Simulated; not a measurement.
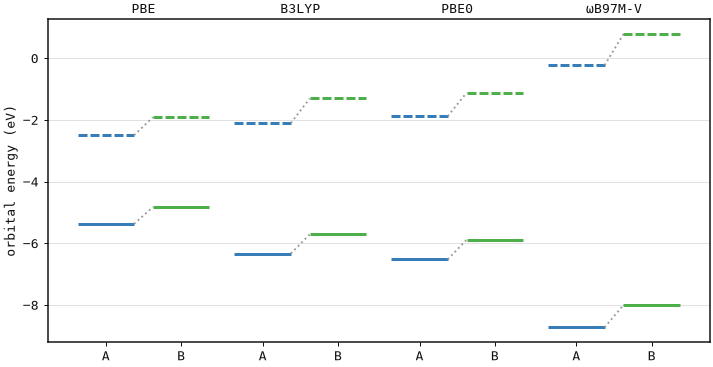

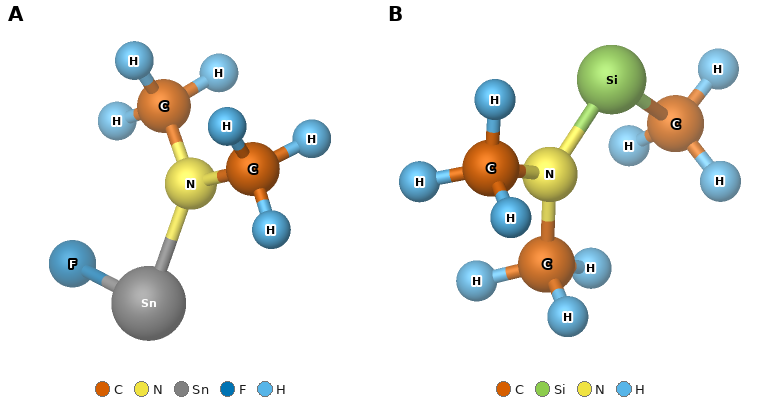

One change: A, C₂H₆FNSn (SMILES C[N](C)[Sn][F]), becomes B, C₃H₉NSi (SMILES C[Si]N(C)C). SnF (bound through Sn) on N is replaced by CH₃Si (bound through Si). HOMO (solid) and LUMO (dashed) computed in def2-TZVPP at PBE0-D4/def2-TZVP geometries, both minima by their frequencies, gas phase. Empty levels above zero depend strongly on the basis.

What does the change do to HOMO and LUMO?

PBE: the HOMO rises by 0.55 eV, the LUMO rises by 0.58 eV, and the separation goes from 2.87 to 2.91 eV. B3LYP: the HOMO rises by 0.62 eV, the LUMO rises by 0.80 eV, and the separation goes from 4.23 to 4.41 eV. PBE0: the HOMO rises by 0.64 eV, the LUMO rises by 0.76 eV, and the separation goes from 4.65 to 4.77 eV. ωB97M-V: the HOMO rises by 0.72 eV, the LUMO rises by 1.01 eV, and the separation goes from 8.50 to 8.79 eV.

Do the functionals agree on the effect?

They agree on the direction for both levels; the HOMO shift lies between 0.55 and 0.72 eV and the LUMO shift between 0.58 and 1.01 eV, while the separations themselves differ by up to 5.9 eV between functionals.

Known limits of this run: core potentials past krypton; spin-orbit coupling is left out, and with Sn it can shift these values; one conformer of each flexible molecule.
